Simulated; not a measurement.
# Ir(110) / 2 × (2 Au(110), 2 Ir(110)) / Ir(110): do interface resistances add?, part 2 of 2

Aim: resistance against the number of bilayers, first Ir(110) / 2 × (2 Au(110), 2 Ir(110)) / Ir(110).

unnamed code; plane-wave DFT, PBE, PAW files; ballistic transport by layer matching (Landauer), zero bias; PAW set soft_1.

So far. Step 2 (With 2 films): The lead's potential steps by 40 meV from period to period, which the log calls too much for a lead. The program estimates the junction's conductance to 6.2 % from the k-mesh, 0.1 % from the leads' distance from neutral and 7252 % from their steps; more lead layers would test the latter.

## (4) With 4 films, bilayers 4

The stack now holds 4 films; the k-mesh follows the cell, and the energies span -0.27 to 0.27 eV.

System of this step: Ir(110) / 4 × (2 Au(110), 2 Ir(110)) / Ir(110). The cell holds 26 atoms: 18 Ir and 8 Au. Cell: a = 2.715 Å, b = 3.839 Å, c = 37.449 Å, α = 90.0°, β = 90.0°, γ = 90.0°. It derives from Ir and Au. Regions: lead, 12 atoms (12 Ir); films, 14 atoms (8 Au and 6 Ir). The structure is stacked along c, and the current runs across the ab planes.

input.yaml

```yaml
crystal:
  lattice:
    - [2.7148657757, 0.0, 0.0]
    - [0.0, 3.8394, 0.0]
    - [0.0, 0.0, 37.4486611565]
  atoms:
    - { symbol: Ir, position: [0.0, 0.0, 0.0181239175] }
    - { symbol: Ir, position: [0.5, 0.5, 0.0543717524] }
    - { symbol: Ir, position: [0.0, 0.0, 0.0906195873] }
    - { symbol: Ir, position: [0.5, 0.5, 0.1268674222] }
    - { symbol: Ir, position: [0.0, 0.0, 0.1631152572] }
    - { symbol: Ir, position: [0.5, 0.5, 0.1993630921] }
    - { symbol: Au, position: [0.0, 0.0, 0.2392081953] }
    - { symbol: Au, position: [0.5, 0.5, 0.2826505667] }
    - { symbol: Ir, position: [0.0, 0.0, 0.3224956699] }
    - { symbol: Ir, position: [0.5, 0.5, 0.3587435048] }
    - { symbol: Au, position: [0.0, 0.0, 0.398588608] }
    - { symbol: Au, position: [0.5, 0.5, 0.4420309794] }
    - { symbol: Ir, position: [0.0, 0.0, 0.4818760825] }
    - { symbol: Ir, position: [0.5, 0.5, 0.5181239175] }
    - { symbol: Au, position: [0.0, 0.0, 0.5579690206] }
    - { symbol: Au, position: [0.5, 0.5, 0.601411392] }
    - { symbol: Ir, position: [0.0, 0.0, 0.6412564952] }
    - { symbol: Ir, position: [0.5, 0.5, 0.6775043301] }
    - { symbol: Au, position: [0.0, 0.0, 0.7173494333] }
    - { symbol: Au, position: [0.5, 0.5, 0.7607918047] }
    - { symbol: Ir, position: [0.0, 0.0, 0.8006369079] }
    - { symbol: Ir, position: [0.5, 0.5, 0.8368847428] }
    - { symbol: Ir, position: [0.0, 0.0, 0.8731325778] }
    - { symbol: Ir, position: [0.5, 0.5, 0.9093804127] }
    - { symbol: Ir, position: [0.0, 0.0, 0.9456282476] }
    - { symbol: Ir, position: [0.5, 0.5, 0.9818760825] }
kpoints:
  mp_grid: { grid: [14, 10, 1] }
hamiltonian:
  xc: pbe
  pseudopotentials: { kind: paw, paw: { folder: soft_1 } }
scf:
  occupations: { method: fermi_dirac, width: 0.1 }
output:
  transmission:
    leads: [[0, 1]]
    kmesh: [26, 20]
    e_range: [-0.27, 0.27]
    de: 0.036
  write_potential: true
  write_density: true
  volumetric_format: npy
```

The run is started by

```console
$ dft run input.yaml --threads 4 --pin off --max-ram 8192MiB --backend cpu --events-out ev --progress --plain --runs-dir out
```

Numbers of over 12 decimals in the logs are rounded to 6 here.

Log:

```text
[...]
Crystal: 26 atoms, lattice volume = 390.344 Å³
Basis set: ecut = 420 eV, 7649 PW (Γ)
Bands: 275, of which v1, the nominal top of the filled ones, is band 229 counted from 1 (228 counted from 0)
Symmetry: 8 space group operations
[...]
k-points: 48 of 140
[...]
--- Transmission ---
  basis      : 93 plane waves across, 70 finite elements along
  points     : 154, standing for a mesh of 26 x 20
[...]
filled         : 2.9 meV under the level at which it is neutral
    channels       : 2.757692e0 a spin
[...]
slowest decay  : 0.0158 /Å at (0.5000, 0.2500)
  junction   : crystal 0 to crystal 0, -0.00 to 34.73 Å
    transmission   : 7.019327e-1 a spin
[...]
resistance     : 1.4508e-3 Ω µm² beyond half of each lead's own
[key lines of the parts left out:]
SCF converged after 13 iterations
Free energy (F): -320067.175229 eV
Fermi energy:    23.949116 eV
```

The job ended after 9.5 min (4 threads of Arm Neoverse V1, shared host; peak memory 4.3 GiB).

This step gave:

```yaml
free_energy: -320067.1752 eV
energy_at_zero_smearing: -320066.7493 eV
fermi_energy: 23.95 eV
step_of_the_lead_s_potential: 38.9 meV
estimated_errors_of_the_lead_s_conductance: 0, 4.4, 0.1 % (band edges, k-mesh, distance from neutral)
lead_conductance_per_cell: 2.749 G₀
conductance_of_the_junction: 5.15e14 S/m²
junction_conductance_per_cell: 0.6934 G₀
estimated_errors_of_the_junction_s_conductance: 0.2, 0.7, 7.3, 1080, 0.1 % (energy step, band edges, k-mesh, leads' steps, distance from neutral)
area_resistance_that_the_stack_adds_contact_term_taken_off_spin_by_spin: 1.451 fΩ m²
```

Per spin. Table of transmission, zone mean by energy, zero at the Fermi level:

```csv
energy (eV),"transmission, zone mean"
-0.270,0.657
-0.234,0.648
-0.198,0.673
-0.162,0.671
-0.126,0.650
-0.090,0.661
-0.054,0.692
-0.018,0.701
0.018,0.702
0.054,0.669
0.090,0.652
0.126,0.644
0.162,0.631
0.198,0.636
0.234,0.612
0.270,0.605
```

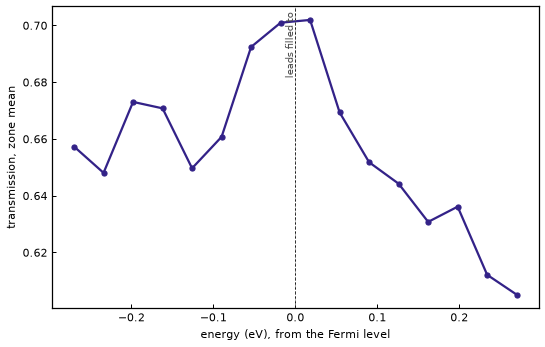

Transmission, zone mean against energy.

The conductance of the junction is 5.2e14 S/m², 4.6 % under the 5.4e14 S/m² of the last finished run, within the error estimates, leads' steps apart, of 7.2 and 7.3 %. The estimate from the leads' steps, 1080 %, is larger still.

## (5) With 5 films, bilayers 5

The stack now holds 5 films; the k-mesh follows the cell, and the energies span -0.27 to 0.27 eV.

System of this step: Ir(110) / 5 × (2 Au(110), 2 Ir(110)) / Ir(110). The cell holds 30 atoms: 20 Ir and 10 Au. Cell: a = 2.715 Å, b = 3.839 Å, c = 43.417 Å, α = 90.0°, β = 90.0°, γ = 90.0°. It derives from Ir and Au. Regions: lead, 12 atoms (12 Ir); films, 18 atoms (10 Au and 8 Ir). The structure is stacked along c, and the current runs across the ab planes.

input.yaml

```yaml
crystal:
  lattice:
    - [2.7148657757, 0.0, 0.0]
    - [0.0, 3.8394, 0.0]
    - [0.0, 0.0, 43.4172442261]
  atoms:
    - { symbol: Ir, position: [0.0, 0.0, 0.0156324165] }
    - { symbol: Ir, position: [0.5, 0.5, 0.0468972494] }
    - { symbol: Ir, position: [0.0, 0.0, 0.0781620824] }
    - { symbol: Ir, position: [0.5, 0.5, 0.1094269153] }
    - { symbol: Ir, position: [0.0, 0.0, 0.1406917483] }
    - { symbol: Ir, position: [0.5, 0.5, 0.1719565812] }
    - { symbol: Au, position: [0.0, 0.0, 0.2063241647] }
    - { symbol: Au, position: [0.5, 0.5, 0.2437944988] }
    - { symbol: Ir, position: [0.0, 0.0, 0.2781620824] }
    - { symbol: Ir, position: [0.5, 0.5, 0.3094269153] }
    - { symbol: Au, position: [0.0, 0.0, 0.3437944988] }
    - { symbol: Au, position: [0.5, 0.5, 0.3812648329] }
    - { symbol: Ir, position: [0.0, 0.0, 0.4156324165] }
    - { symbol: Ir, position: [0.5, 0.5, 0.4468972494] }
    - { symbol: Au, position: [0.0, 0.0, 0.4812648329] }
    - { symbol: Au, position: [0.5, 0.5, 0.5187351671] }
    - { symbol: Ir, position: [0.0, 0.0, 0.5531027506] }
    - { symbol: Ir, position: [0.5, 0.5, 0.5843675835] }
    - { symbol: Au, position: [0.0, 0.0, 0.6187351671] }
    - { symbol: Au, position: [0.5, 0.5, 0.6562055012] }
    - { symbol: Ir, position: [0.0, 0.0, 0.6905730847] }
    - { symbol: Ir, position: [0.5, 0.5, 0.7218379176] }
    - { symbol: Au, position: [0.0, 0.0, 0.7562055012] }
    - { symbol: Au, position: [0.5, 0.5, 0.7936758353] }
    - { symbol: Ir, position: [0.0, 0.0, 0.8280434188] }
    - { symbol: Ir, position: [0.5, 0.5, 0.8593082517] }
    - { symbol: Ir, position: [0.0, 0.0, 0.8905730847] }
    - { symbol: Ir, position: [0.5, 0.5, 0.9218379176] }
    - { symbol: Ir, position: [0.0, 0.0, 0.9531027506] }
    - { symbol: Ir, position: [0.5, 0.5, 0.9843675835] }
kpoints:
  mp_grid: { grid: [14, 10, 1] }
hamiltonian:
  xc: pbe
  pseudopotentials: { kind: paw, paw: { folder: soft_1 } }
scf:
  occupations: { method: fermi_dirac, width: 0.1 }
output:
  transmission:
    leads: [[0, 1]]
    kmesh: [26, 20]
    e_range: [-0.27, 0.27]
    de: 0.036
  write_potential: true
  write_density: true
  volumetric_format: npy
```

Log:

```text
[...]
Crystal: 30 atoms, lattice volume = 452.558 Å³
Basis set: ecut = 420 eV, 8901 PW (Γ)
Bands: 318, of which v1, the nominal top of the filled ones, is band 265 counted from 1 (264 counted from 0)
Symmetry: 8 space group operations
[...]
k-points: 48 of 140
[...]
--- Transmission ---
  basis      : 93 plane waves across, 76 finite elements along
  points     : 154, standing for a mesh of 26 x 20
[...]
filled         : 1.8 meV under the level at which it is neutral
    channels       : 2.757692e0 a spin
[...]
slowest decay  : 0.0124 /Å at (0.5000, 0.2500)
  junction   : crystal 0 to crystal 0, -0.00 to 40.70 Å
    transmission   : 6.720909e-1 a spin
[...]
resistance     : 1.5308e-3 Ω µm² beyond half of each lead's own
[key lines of the parts left out:]
SCF converged after 15 iterations
Free energy (F): -370241.854839 eV
Fermi energy:    23.807109 eV
```

Elapsed: 13 min, on 4 threads; peak memory 5.7 GiB.

This step gave:

```
free energy                                                                : -370241.8548 eV
energy at zero smearing                                                    : -370241.3563 eV
Fermi energy                                                               : 23.81 eV
step of the lead's potential                                               : 38.8 meV
estimated errors of the lead's conductance                                 : 0, 4.4, 0 % (band edges, k-mesh, distance from neutral)
lead conductance per cell                                                  : 2.750 G₀
conductance of the junction                                                : 4.95e14 S/m²
junction conductance per cell                                              : 0.6660 G₀
estimated errors of the junction's conductance                             : 0.4, 0.7, 7.7, 17019, 0 % (energy step, band edges, k-mesh, leads' steps, distance from neutral)
area resistance that the stack adds (contact term taken off, spin by spin) : 1.531 fΩ m²
```

Per spin. Transmission, zone mean against energy, zero at the Fermi level:

```csv
energy (eV),"transmission, zone mean"
-0.270,0.635
-0.234,0.620
-0.198,0.608
-0.162,0.631
-0.126,0.580
-0.090,0.627
-0.054,0.649
-0.018,0.675
0.018,0.672
0.054,0.685
0.090,0.618
0.126,0.606
0.162,0.616
0.198,0.627
0.234,0.606
0.270,0.554
```

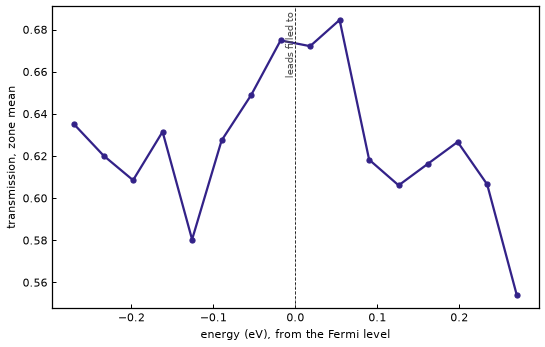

Transmission, zone mean against energy.

The conductance of the junction is 5.0e14 S/m², 4.0 % under the 5.2e14 S/m² of the last finished run, within the error estimates, leads' steps apart, of 7.3 and 7.7 %. The estimate from the leads' steps, 17019 %, is larger still.

## (6) Cost and result by level

Times are for 4 threads of Arm Neoverse V1, shared host. Results by setting:

```csv
no.,bilayers,"area resistance that the stack adds (contact term taken off, spin by spin) (fΩ m²)",conductance of the junction (S/m²),time,memory (GiB)
1,2,1.126,6.19e14,11 min,2.2
2,3,1.362,5.40e14,7.4 min,3.2
3,4,1.451,5.15e14,9.5 min,4.3
4,5,1.531,4.95e14,13 min,5.7
```

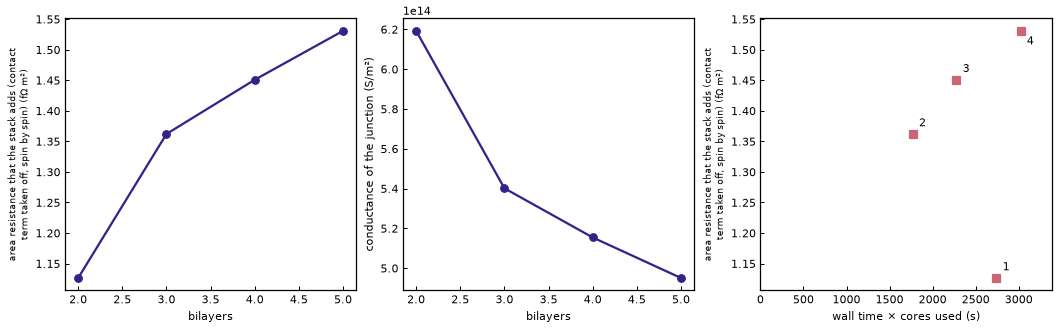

The series as plots; the last panel sets the first result against cost, with the runs numbered as in the table.

## (7) With 3 films

This step: plane-wave DFT, PBE, PAW files; ballistic transport by layer matching (Landauer), zero bias; changed: scf.mixing = {"algorithm": "anderson", "beta": 0.005, "ndim": 1}, scf.max_iter = 75; PAW set soft_1.

System of this step: Ir(110) / 3 × (2 Au(110), 2 Ir(110)) / Ir(110). The cell holds 22 atoms: 16 Ir and 6 Au. Cell: a = 2.715 Å, b = 3.839 Å, c = 31.480 Å, α = 90.0°, β = 90.0°, γ = 90.0°. It derives from Ir and Au. Regions: lead, 12 atoms (12 Ir); films, 10 atoms (6 Au and 4 Ir). The structure is stacked along c, and the current runs across the ab planes.

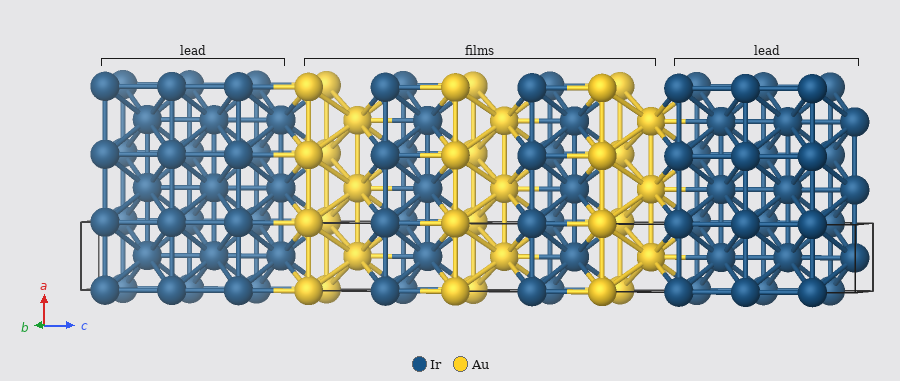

The cell of this step (iridium blue, gold yellow). 3×1×1 cells are drawn. Some periodic images of atoms are drawn too.

input.yaml

```yaml
crystal:
  lattice:
    - [2.7148657757, 0.0, 0.0]
    - [0.0, 3.8394, 0.0]
    - [0.0, 0.0, 31.480078087]
  atoms:
    - { symbol: Ir, position: [0.0, 0.0, 0.0215601893] }
    - { symbol: Ir, position: [0.5, 0.5, 0.064680568] }
    - { symbol: Ir, position: [0.0, 0.0, 0.1078009467] }
    - { symbol: Ir, position: [0.5, 0.5, 0.1509213254] }
    - { symbol: Ir, position: [0.0, 0.0, 0.194041704] }
    - { symbol: Ir, position: [0.5, 0.5, 0.2371620827] }
    - { symbol: Au, position: [0.0, 0.0, 0.2845617672] }
    - { symbol: Au, position: [0.5, 0.5, 0.3362407574] }
    - { symbol: Ir, position: [0.0, 0.0, 0.3836404418] }
    - { symbol: Ir, position: [0.5, 0.5, 0.4267608205] }
    - { symbol: Au, position: [0.0, 0.0, 0.4741605049] }
    - { symbol: Au, position: [0.5, 0.5, 0.5258394951] }
    - { symbol: Ir, position: [0.0, 0.0, 0.5732391795] }
    - { symbol: Ir, position: [0.5, 0.5, 0.6163595582] }
    - { symbol: Au, position: [0.0, 0.0, 0.6637592426] }
    - { symbol: Au, position: [0.5, 0.5, 0.7154382328] }
    - { symbol: Ir, position: [0.0, 0.0, 0.7628379173] }
    - { symbol: Ir, position: [0.5, 0.5, 0.805958296] }
    - { symbol: Ir, position: [0.0, 0.0, 0.8490786746] }
    - { symbol: Ir, position: [0.5, 0.5, 0.8921990533] }
    - { symbol: Ir, position: [0.0, 0.0, 0.935319432] }
    - { symbol: Ir, position: [0.5, 0.5, 0.9784398107] }
kpoints:
  mp_grid: { grid: [14, 10, 1] }
hamiltonian:
  xc: pbe
  pseudopotentials: { kind: paw, paw: { folder: soft_1 } }
scf:
  occupations: { method: fermi_dirac, width: 0.1 }
  mixing: { algorithm: anderson, beta: 0.005, ndim: 1 }
  max_iter: 75
output:
  transmission:
    leads: [[0, 1]]
    kmesh: [26, 20]
    e_range: [-0.27, 0.27]
    de: 0.036
  write_potential: true
  write_density: true
  volumetric_format: npy
```

Log:

```text
Engine: dft, aarch64-unknown-linux-gnu
Pseudopotentials: kind: paw
Pseudopotential: Ir, paw, valence charge 17, recommended cutoff 420 eV (normal), soft_1/Ir.paw
Pseudopotential: Au, paw, valence charge 19, recommended cutoff 420 eV (normal), soft_1/Au.paw
Functional definition: PBE
  parameter kappa = 0.804
  parameter beta = 0.066725
  exchange = pbe_x(kappa = kappa, mu = beta*pi^2/3)
  correlation = pbe_c(beta = beta)
Crystal: 22 atoms, lattice volume = 328.131 Å³
Basis set: ecut = 420 eV, 6429 PW (Γ)
Bands: 232, of which v1, the nominal top of the filled ones, is band 193 counted from 1 (192 counted from 0)
Symmetry: 8 space group operations
Space group: Pmmn (ITA 59), of the structure as read, at distance tolerance 6.9e-5 Å
k-points: 48 of 140
Non-local potential: Ir, projectors of the file, l = 0: 3, l = 1: 2, l = 2: 2, l = 3: 1
Non-local potential: Au, projectors of the file, l = 0: 3, l = 1: 2, l = 2: 2, l = 3: 1
PAW form: soft (Blöchl's): semilocal exchange-correlation on the pseudo side does not see the compensation charge
PAW one-centre angular grid: Ir, 590 points (default); XC on 64 Gauss nodes
PAW one-centre angular grid: Au, 590 points (default); XC on 64 Gauss nodes
Initial density: superposition of atomic densities (chi_scale 0.1, normalization cell, long waves of neutral atoms (reshape's long-wave potential 20.75 eV rms, cloud 2.77 Å wide))
Initial wavefunctions: pseudopotential atomic-orbital guess
Functional: x = pbe(κ = 0.804, μ = 0.219515), c = pbe(β = 0.066725)
SCF iter   1: F=—  HF=-269959.098067 eV  |F-HF|=—  |Δ(HF+E_count)|=         —  Δρ=3.27e-1  dr2=6.11e3  ethr=3.10e-3  ⟨swp⟩=5.3  Hψ=37436  notcnv=0  defer=256
preconditioner: auto → Kerker (q_TF=auto, 2.803 Å⁻¹)  [metal: Δε(μ)=0.001 eV  Ē_g=8.144 eV  σ=0.100 eV  W_gap=0.00  n_scr=104 (ndim 1)  ℏωp=29.7 eV  f_vac=0.000  D(μ)=22.14/eV (n_scr^D=260)]
SCF iter   2: F=—  HF=-269956.879810 eV  |F-HF|=—  |Δ(HF+E_count)|=    2.22e0  Δρ=3.21e-1  dr2=5.88e3  ethr=3.10e-3  ⟨swp⟩=1.0  Hψ=12827  notcnv=0  defer=244
SCF iter   3: F=—  HF=-269954.722188 eV  |F-HF|=—  |Δ(HF+E_count)|=    2.16e0  Δρ=3.16e-1  dr2=5.66e3  ethr=3.10e-3  ⟨swp⟩=1.0  Hψ=10521  notcnv=0  defer=244
SCF iter   4: F=—  HF=-269952.634786 eV  |F-HF|=—  |Δ(HF+E_count)|=    2.09e0  Δρ=3.10e-1  dr2=5.43e3  ethr=3.10e-3  ⟨swp⟩=1.0  Hψ=10521  notcnv=0  defer=244
SCF iter   5: F=—  HF=-269950.617708 eV  |F-HF|=—  |Δ(HF+E_count)|=    2.02e0  Δρ=3.05e-1  dr2=5.21e3  ethr=3.10e-3  ⟨swp⟩=1.0  Hψ=10521  notcnv=0  defer=244
SCF iter   6: F=—  HF=-269948.670357 eV  |F-HF|=—  |Δ(HF+E_count)|=    1.95e0  Δρ=2.99e-1  dr2=4.99e3  ethr=3.10e-3  ⟨swp⟩=1.0  Hψ=10703  notcnv=0  defer=244
SCF iter   7: F=—  HF=-269946.791984 eV  |F-HF|=—  |Δ(HF+E_count)|=    1.88e0  Δρ=2.94e-1  dr2=4.77e3  ethr=3.10e-3  ⟨swp⟩=1.0  Hψ=11633  notcnv=0  defer=284
SCF iter   8: F=—  HF=-269944.981516 eV  |F-HF|=—  |Δ(HF+E_count)|=    1.81e0  Δρ=2.88e-1  dr2=4.56e3  ethr=3.10e-3  ⟨swp⟩=1.0  Hψ=11210  notcnv=0  defer=342
SCF iter   9: F=—  HF=-269943.237658 eV  |F-HF|=—  |Δ(HF+E_count)|=    1.74e0  Δρ=2.83e-1  dr2=4.35e3  ethr=3.10e-3  ⟨swp⟩=1.0  Hψ=10743  notcnv=0  defer=375
[...]
SCF iter  69: F=—  HF=-269903.332921 eV  |F-HF|=—  |Δ(HF+E_count)|=   1.99e-1  Δρ=9.29e-2  dr2=3.33e2  ethr=3.10e-3  ⟨swp⟩=1.0  Hψ=10700  notcnv=0  defer=653
SCF iter  70: F=—  HF=-269903.140141 eV  |F-HF|=—  |Δ(HF+E_count)|=   1.93e-1  Δρ=9.16e-2  dr2=3.24e2  ethr=3.10e-3  ⟨swp⟩=1.0  Hψ=10577  notcnv=0  defer=653
SCF iter  71: F=—  HF=-269902.952804 eV  |F-HF|=—  |Δ(HF+E_count)|=   1.87e-1  Δρ=9.02e-2  dr2=3.15e2  ethr=3.10e-3  ⟨swp⟩=1.0  Hψ=10569  notcnv=0  defer=653
SCF iter  72: F=—  HF=-269902.770736 eV  |F-HF|=—  |Δ(HF+E_count)|=   1.82e-1  Δρ=8.89e-2  dr2=3.07e2  ethr=3.10e-3  ⟨swp⟩=1.0  Hψ=10471  notcnv=0  defer=653
SCF iter  73: F=—  HF=-269902.593458 eV  |F-HF|=—  |Δ(HF+E_count)|=   1.77e-1  Δρ=8.77e-2  dr2=2.99e2  ethr=3.10e-3  ⟨swp⟩=8.7  Hψ=57444  notcnv=0
SCF iter  74: F=—  HF=-269902.421365 eV  |F-HF|=—  |Δ(HF+E_count)|=   1.72e-1  Δρ=8.64e-2  dr2=2.92e2  ethr=3.10e-3  ⟨swp⟩=4.1  Hψ=48609  notcnv=0
SCF iter  75: F=—  HF=-269902.253981 eV  |F-HF|=—  |Δ(HF+E_count)|=   1.67e-1  Δρ=8.52e-2  dr2=2.84e2  ethr=3.10e-3  ⟨swp⟩=4.1  Hψ=49126  notcnv=0
Error: did not converge after 75 iterations: dr2 = 2.84e2 (threshold 1.00e-7), under the density mixer `anderson`; raise `scf.max_iter`, which need not help a stalled SCF, or adjust the mixing (`scf.mixing`) or, under a smearing, its width (`scf.occupations.width`, in either direction: another width is another result); this SCF holds its density and magnetisation to the symmetry operations that it keeps, and cannot e [...]
```

The job ended after 5.8 min (4 threads; peak memory 3.1 GiB).

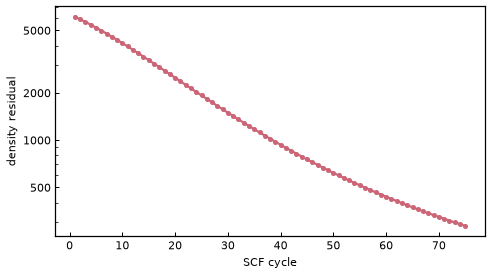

Residual by cycle in this run.

No converged result was reached; the numbers in the log don't describe the system.

After 75 cycles the residual stands at 284, against 1021 at cycle 38 and a least value of 284. The cap of 75 cycles in the input ended the loop.

The program's message: “Error: did not converge after 75 iterations: dr2 = 2.84e2 (threshold 1.00e-7), under the density mixer `anderson`; raise `scf.max_iter`, which need not help a stalled SCF, or adjust the mixing (`scf.m …”

The fault put into the input: mixing far too weak (scf.mixing).

## (8) Results

```
area resistance, 2 films : 1.13 fΩ m²
area resistance, 3 films : 1.36 fΩ m²
area resistance, 4 films : 1.45 fΩ m²
area resistance, 5 films : 1.53 fΩ m²
```

**Reading.** The stack adds 1.1 fΩ m² with 2 films and 1.5 fΩ m² with 5. From 3 films on no step exceeds the two runs' error estimates together, so further interfaces add little that these runs resolve. Atoms sit on ideal sites and aren't relaxed. Spin-orbit coupling is left out, which matters for Au and Ir. A lead's potential steps by up to 40 meV from period to period, which the log calls too much, so longer leads could move the result. The program's estimate of the error from the leads' steps alone runs to 17019 %. Au(110) is compressed by 5.9 % in plane to fit Ir(110), at its own atomic volume.

[Logs are printed without paths, hosts, clocks, repeated set-up lines and the standing remarks that a program may print on its own settings, such as how far it seeks lower states.]

[Hosts, paths, dates, database ids (printed as entryN), source tags and the programs' standing remarks are cut or masked in the printed files.]
